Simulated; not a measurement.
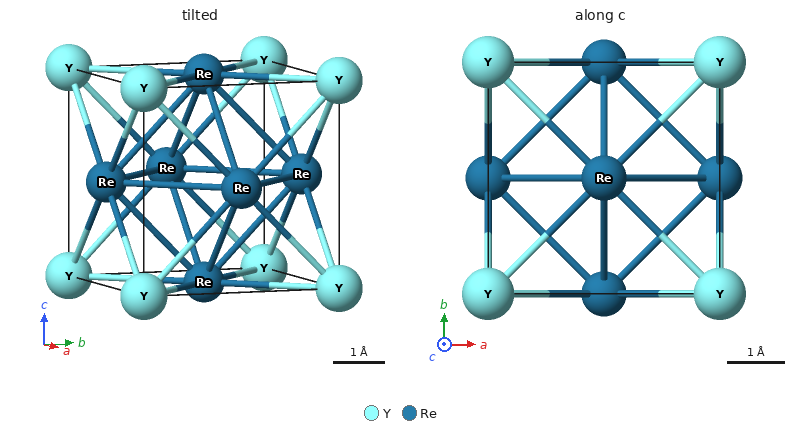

An orthographic ball-and-stick view of the structure, slightly off an axis and along the c axis. The edges of the conventional unit cell are marked.

YRe$_{3}$, Cu₃Au (L1₂) type, space group Pm-3m (No. 221), a = 4.114 Å, b = 4.114 Å, c = 4.114 Å, α = 90.00°, β = 90.00°, γ = 90.00°. Its origin is a structure type filled with these elements by a generator (whether the compound takes this form wasn't checked). Earlier steps of the study, as a rule a relaxation of our own, may have changed the cell and positions, so they can lie some per cent off the listed ones. The program was used for an electronic-structure calculation on it.

This one geometry was computed with an electronic-structure code (DFT, plane waves, PAW) at five levels of theory: LDA, PBE, PBE with spin-orbit coupling, PBEsol and r2SCAN.

Which level gives the highest pressure at this volume, and what does that say about its equilibrium volume?

Answer. Highest: PBE with spin-orbit coupling (1.2 GPa), which points to the largest equilibrium volume. Lowest, with the smallest volume: LDA (-11.5 GPa). Levels within 0.5 GPa of each other can't be told apart.

How does the band gap change with the level of theory?

Answer. All levels give a metal.

Collect the results in a table.

Answer.
| level | cutoff (eV) | k-mesh of the run's cell | gap (eV) | pressure (GPa) |
| --- | --- | --- | --- | --- |
| LDA | 420 | 8×8×8 | metal | -11.5 |
| PBE | 420 | 8×8×8 | metal | 0.0 |
| PBE with spin-orbit coupling | 420 | 8×8×8 | metal | 1.2 |
| PBEsol | 420 | 8×8×8 | metal | -7.2 |
| r2SCAN | 500 | 8×8×8 | metal | -2.8 |

Gaps are taken on the k-mesh, the band path or extra points of each run.

Wall times with 4 atoms in the input: PBE single point, 2 s; PBEsol single point, 2.6 s; LDA single point, 2.7 s; r2SCAN single point, 6.9 s; PBE single point with spin-orbit coupling, 25 s. They ran on 2 threads of Arm Neoverse V2. Launch command: `dft run input.yaml --threads 2 --pin off --max-ram 2662MiB --backend cpu --events-out ev --progress --plain --runs-dir out`. This isn't a like-for-like benchmark. The hosts were shared with other jobs. The program was a development build.
